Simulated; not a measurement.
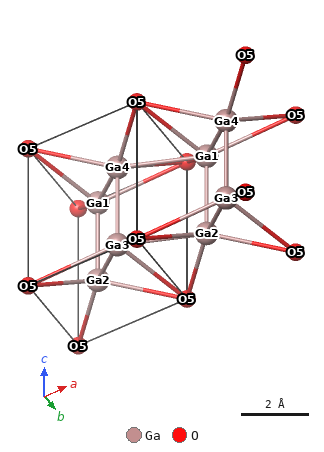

Crystalline Ga₄O (a generated structure, set up in P6/mmm) (coarse preliminary run), before the relaxation. The picture is a ball-and-stick view of the cell of the calculation, repeated 2 × 1 × 1 with one cell outlined, seen from a free direction.

All numbers below come from an electronic-structure code, DFT PBE, scalar-relativistic, plane waves, PAW.

Input file:
```yaml
crystal:
  lattice:
    - [4.88862634, 0.0, 0.0]
    - [-2.44431317, 4.2336746, 0.0]
    - [0.0, 0.0, 4.4795834]
  atoms:
    - { symbol: Ga, position: [0.33333333, 0.66666667, 0.78162496] }
    - { symbol: Ga, position: [0.33333333, 0.66666667, 0.21837504] }
    - { symbol: Ga, position: [0.66666667, 0.33333333, 0.21837504] }
    - { symbol: Ga, position: [0.66666667, 0.33333333, 0.78162496] }
    - { symbol: O, position: [0.0, 0.0, 0.0] }
basis:
  ecutwfc: 420
kpoints:
  mp_grid: { grid: [6, 6, 4] }
hamiltonian:
  xc: pbe
scf:
  occupations: { method: gaussian, width: 0.1 }
  lower_state_search: "off"
output:
  forces: true
  stress: true
  eigenvalues: true
relax:
  adjacent_minimum: "off"
  f_tol: 0.04
  max_steps: 70
  cell: { stress_tol: 0.4 }
```

Command:
```bash
dft run input.yaml --threads 1 --pin off --max-ram 2560MiB --backend cpu --events-out ev --progress --plain --runs-dir out
```

Where does the relaxation end?

Answer. After 7 accepted moves (10 points after the start) the energy has fallen by 693 meV per atom. The largest force component goes from 8 to 0.0082 eV/Å. Pressure: 15.10 GPa at the start and 0.10 GPa at the end. The line search rejected the trial step at point 8 of the run, counted from 0. The SCF was repeated twice at an unchanged geometry on a basis and grid sized afresh for the cell, which shifted the energy by 13.7 meV per atom at most. The largest moves relative to the cell, 0.19 Å, are those of Ga1, Ga2, Ga3 and Ga4. Ga1 goes along −c. O stays in place. Cell: a = b 4.889 → 4.423 Å (−9.5 %), c 4.480 → 5.567 Å (+24.3 %). Volume +1.7 %. Near-neighbour distances that change, for instance: Ga1–Ga2 1.956 → 2.804 Å, Ga1–Ga4 2.822 → 2.554 Å, Ga1–Ga2 (another image) 2.523 → 2.763 Å, Ga1–O5 2.987 → 2.913 Å. The space group stays P6/mmm (No. 191).

The structure at the end:

```xyz
5
Lattice="4.4229 0.0000 0.0000 -2.2115 3.8304 0.0000 0.0000 0.0000 5.5673" Properties=species:S:1:pos:R:3 pbc="T T T"
Ga    0.0000    2.5536    4.1653
Ga    0.0000    2.5536    1.4020
Ga    2.2115    1.2768    1.4020
Ga    2.2115    1.2768    4.1653
O     0.0000    0.0000    0.0000
```

After the run, drawn alike:

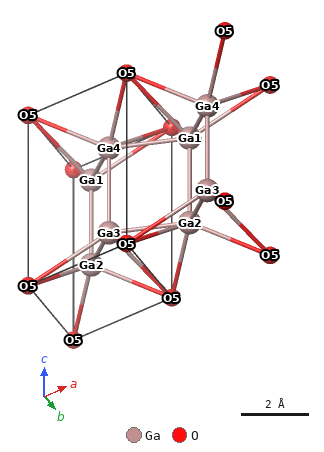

Limits of the set-up: without a dispersion correction the spacing of layers or molecules that only dispersion holds together is unreliable.

Timing: the PBE cell relaxation behind this (5 atoms in its input) took 1.9 min (wall time) on one thread of Intel Xeon at 2.5 GHz (Skylake/Cascade Lake), with a peak memory of 0.41 GiB. The host was shared, so the time is rough. The program was a development build.
